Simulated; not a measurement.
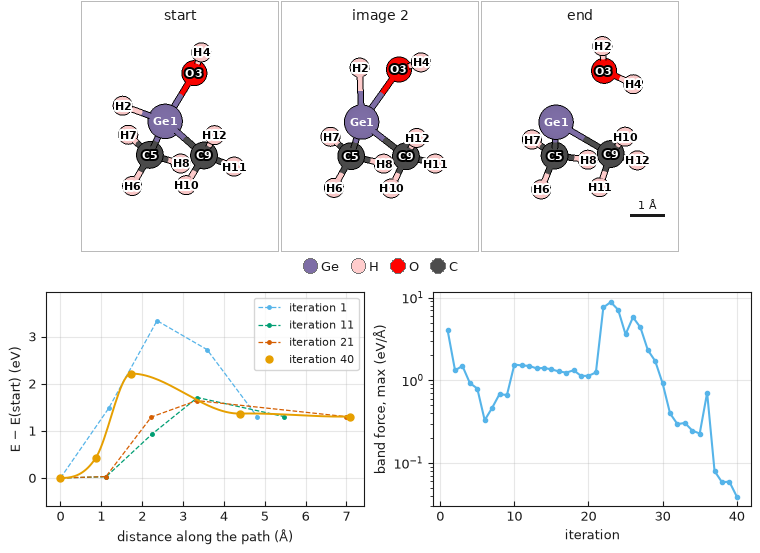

A nudged-elastic-band calculation for C2H8GeO. Images are numbered from 0 (start) to 4 (end). The plot follows the band through its iterations. A ball-and-stick model, seen from a free direction.

These are results of an electronic-structure code, RKS PBE/def2-SVP, not measurements. Set-up: 3 movable images; climbing image; force threshold 0.05 eV/Å; iteration limit 60; starting path through a guess of the saddle point.

Did the band converge, and can the barrier be trusted?

Answer. The run is converged, with reservations. The band converged in 40 iterations. The largest component of the band force went from 4 to 0.039 eV/Å. The climbing image converged on the top of the path. Its curvatures weren't checked. So few images resolve the path coarsely. The first iteration put the highest image at 3.34 eV. The highest point, image 2, lies 2.22 eV above the start and 0.91 eV above the end; the end is at +1.30 eV relative to the start.

Cost: 91 s on 4 threads of Intel(R) Xeon(R) Platinum 8488C (Sapphire Rapids) (shared host), peak memory 0.19 GiB.
